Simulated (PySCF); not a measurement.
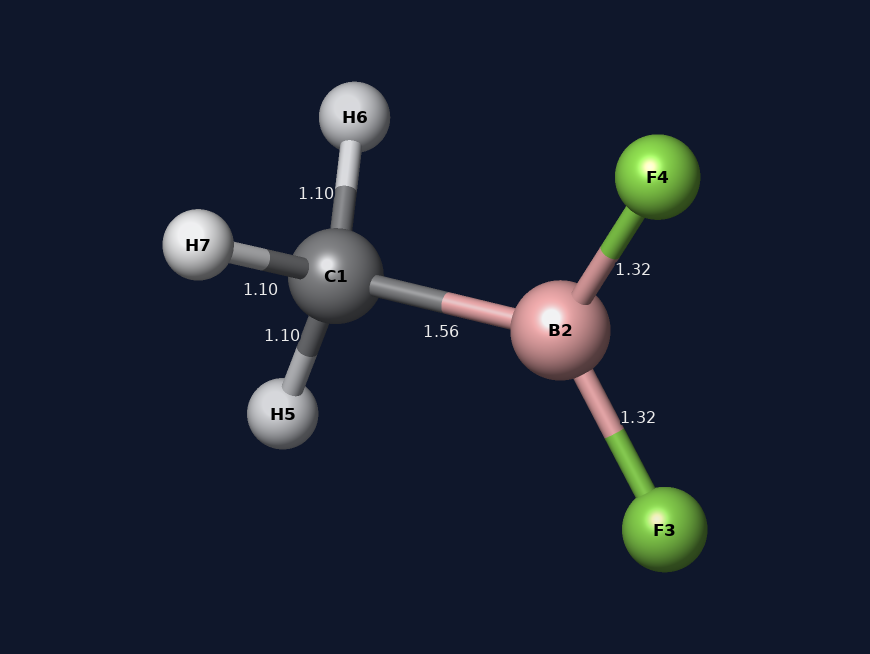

Bond lengths are marked in Å; every bond is drawn as one stick. The geometry was computed by an optimisation with PBE0-D3(BJ)/def2-SVP. No frequency run is at hand to confirm it as a minimum.

### Which of the marked bonds are single, double, triple or aromatic?

C1–B2 single; C1–H5 single; C1–H6 single; C1–H7 single; B2–F3 single; B2–F4 single.

### Write the SMILES.

CB(F)F

Timing: the PBE0-D3(BJ)/def2-SVP geometry optimisation behind this (7 atoms in its input) needed 8.8 s (wall time) on one thread (processor not recorded).
